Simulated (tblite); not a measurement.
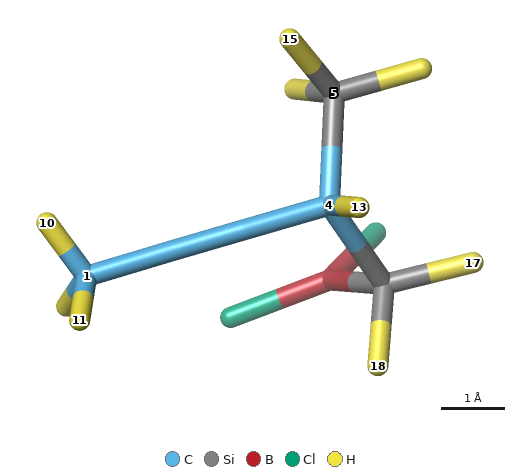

The structure as given in the input (stick view, seen at a tilt; atoms are numbered from 1 in the order of the input). Bond lengths as drawn: B–Cl 1.72 Å, B–Si 1.98 Å, C–C 1.20 to 1.45 Å, C–H 1.09 Å, C–Si 1.91 to 1.93 Å and H–Si 1.46 to 1.47 Å.

Frequency calculation of C4H9BCl2Si2

The run: frequency calculation of C4H9BCl2Si2. Method and program: GFN2-xTB harmonic vibrations, gas phase (tblite 0.8.0).

It belongs to a series of runs on one base structure; here: H on C replaced by propynyl.

Input
```
{"job": {"kind": "ir", "xc": "GFN2-xTB", "basis": "xTB"}, "charge": 0, "multiplicity": 1}
C     -2.142983    -2.478402     0.309985
C     -1.421629    -1.232602     0.468918
C     -0.828649    -0.199922     0.619034
C     -0.083127     1.026942     0.764297
Si    -0.410862     2.156854    -0.744359
Si     1.772218     0.584304     1.024314
B      2.394482    -0.357002    -0.607604
Cl     1.864464    -1.949721    -0.980111
Cl     3.405470     0.410428    -1.773678
H     -3.035733    -2.324554    -0.296922
H     -2.442019    -2.866924     1.283908
H     -1.505830    -3.214096    -0.181545
H     -0.435751     1.538396     1.664476
H      0.314786     3.412870    -0.547274
H     -1.848465     2.411550    -0.854743
H      0.055798     1.481567    -1.958158
H      2.487657     1.838539     1.304435
H      1.851414    -0.231910     2.246717
```

The first line tells a small driver script what to run in tblite; the rest is the geometry in Å.

Run on 1 CPU thread, shared host.

Run as:
```bash
OMP_NUM_THREADS=1 python <driver script> task.json out
```

The program's output
```
mode    cm-1     km/mol
  1      13.8      0.04
  2      29.0      0.02
  3      33.8      0.01
  4      49.5      0.22
  5      76.9      0.18
  6     110.1      0.37
  7     125.0      0.19
  8     149.6      1.40
  9     162.9      0.34
 10     234.4      9.39
 11     240.6      4.17
 12     258.4      2.05
 13     321.3      5.01
 14     356.9      5.37
 15     386.7      0.04
 16     394.1      3.89
 17     457.8     37.63
 18     492.0     34.98
 19     526.6     38.02
 20     568.2      1.84
 21     613.2     13.24
 22     708.2    165.33
 23     714.0    201.04
 24     768.9    227.04
 25     783.2    325.61
 26     792.9     96.93
 27     798.2    363.66
 28     810.8     31.61
 29     831.2     26.84
 30     851.7     23.67
 31    1024.5     15.01
 32    1028.2      2.76
 33    1043.9     41.57
 34    1157.6      5.30
 35    1226.4     85.17
 36    1392.4      4.29
 37    1461.6      3.21
 38    1462.1      3.14
 39    2197.1    355.50
 40    2215.5    154.14
 41    2246.6    381.70
 42    2261.2    435.09
 43    2262.6    206.46
 44    2395.8      0.76
 45    2919.9     37.66
 46    2991.9     25.62
 47    2994.0     29.82
 48    3003.1     34.47
```

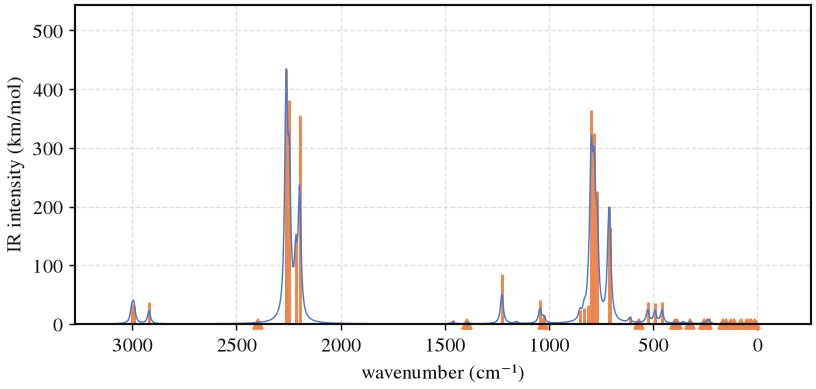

Harmonic infrared spectrum, unscaled: sticks (degenerate modes added up, dark ones marked on the axis) with a Lorentzian envelope of 16 cm⁻¹ full width, scaled to the tallest stick. 48 modes from 14 to 3003 cm⁻¹, none imaginary. The strongest line is at 2261 cm⁻¹ (435 km/mol).

Summary

| quantity | value |
| --- | --- |
| outcome | converged |
| total energy | −732.7840 eV |
| zero-point energy | 68.5390 kcal/mol |
| wall time | 3.6 s |
| peak memory | 0.18 GiB |

Hardware: one thread of Intel Xeon at 2.5 GHz. The machine was shared with other jobs.
